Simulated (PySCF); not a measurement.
# C$_{4}$H$_{6}$O, SMILES `COC1C=C1`: electronic structure

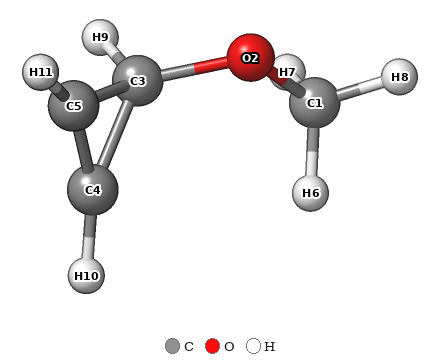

The molecule, with its atoms numbered as below. No frequency check shows the geometry to be a minimum.

Geometry (Å), atoms numbered from 1:

```
C1       1.8692   -0.2750    0.0526
O2       0.7849    0.6022    0.2438
C3      -0.3594    0.2262   -0.4752
C4      -1.2734   -0.8336    0.0595
C5      -1.6881    0.3968    0.1691
H6       1.6386   -1.2815    0.4215
H7       2.1414   -0.3414   -1.0080
H8       2.7051    0.1346    0.6160
H9      -0.2321    0.3483   -1.5530
H10     -1.4162   -1.8711    0.2381
H11     -2.4058    1.1064    0.4988
```

Part 1: Bonding charge

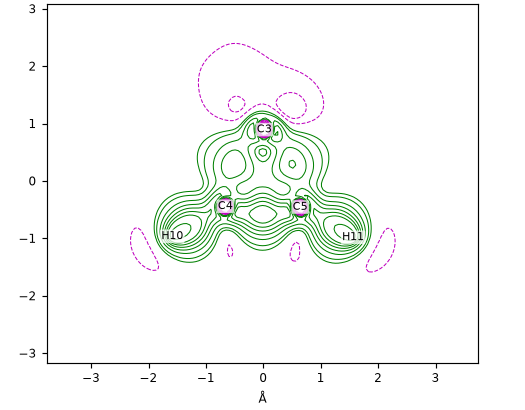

Deformation density (molecule less spherical, spin-averaged free atoms) in the plane of C3, C4, C5, H10 and H11; contours at ±0.05 to ±0.8 e/Å³; solid green lines: gain, dashed magenta lines: loss.

Level of theory: r2SCAN/cc-pVTZ (PySCF), at a geometry from GFN2-xTB.

Describe the bonding that the map shows.

Answer. C5–H11: +0.80 e/Å³ at the bond critical point (bond length 1.06 Å, Mayer order 0.9). C4–H10: +0.80 e/Å³ at the bond critical point (bond length 1.06 Å, Mayer order 0.9). C4–C5: +0.68 e/Å³ at the bond critical point (bond length 1.30 Å, Mayer order 1.8). C3–C5: +0.36 e/Å³ at the bond critical point (bond length 1.49 Å, Mayer order 0.9). C3–C4: +0.33 e/Å³ at the bond critical point (bond length 1.50 Å, Mayer order 0.9). In all, 2.4 electrons gather in the regions of gain relative to the promolecule.

Part 2: Electrostatic potential

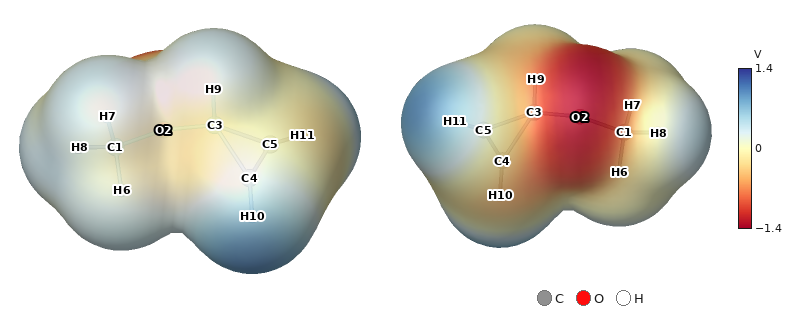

Electrostatic potential on the surface of electron density 0.001 a.u. (back view left, front view right).

Where are the extremes of the potential on the surface?

Answer. Highest: 1.04 V, 1.3 Å from H10. Further maxima include 0.42 V, 1.3 Å from H8; 0.36 V, 1.4 Å from H7. Lowest: −1.39 V, 1.8 Å from O2. Further minima include −0.30 V, off the C4–C5 bond (2.1 Å from its atoms); −0.11 V, off the C3–H9 bond (1.8 to 2.0 Å from its atoms). The surface is sampled at points, so like sites can differ by a few per cent and only the strongest of them is named.

Part 3: In an electric field

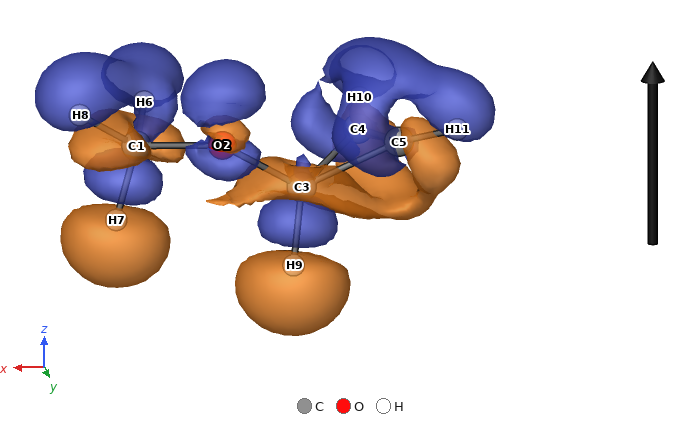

Change of the electron density in a uniform field of 0.21 V/Å along +z (arrow), surfaces at ±0.0015 e/Å³ (orange: gain, blue: loss).

Level of theory: M06-2X/def2-SVPD (PySCF), at a geometry from GFN2-xTB.

The field was applied in both directions; the picture shows the one opposite to the script's first.

How large is the response?

Answer. The induced dipole is 0.43 D (along the field); α along this axis, from the fields in both directions, is 42 bohr³ (6.2 Å³).

Part 4: Localised orbitals

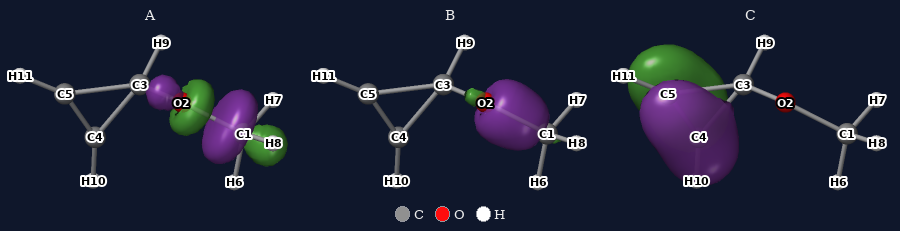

Intrinsic bond orbitals (IBO), occupied and valence-virtual; each surface holds about 70 % of the orbital's density. Energies are diagonal elements of the Fock matrix.

Computed with PySCF, M06-2X/def2-TZVP, geometry: GFN2-xTB.

Identify each orbital.

Answer. By panel:
- A: σ* orbital C1–O2, mostly on C1 (C1 63 %, O2 36 %; 9.7 eV)
- B: σ bond O2–C1 (O2 63 %, C1 36 %; −21.5 eV)
- C: π bond C4–C5 (C4 48 %, C5 47 %, C3 4 %; −10.2 eV)

How do all the valence pairs divide up?

Answer. 14 pairs: 11 σ bonds, 2 lone pairs and 1 two-centre π bond.

The PySCF runs shown took 57 s, 72 s and 39 s on 1 thread of Intel(R) Xeon(R) Platinum 8375C CPU @ 2.90GHz (Ice Lake) (shared host).
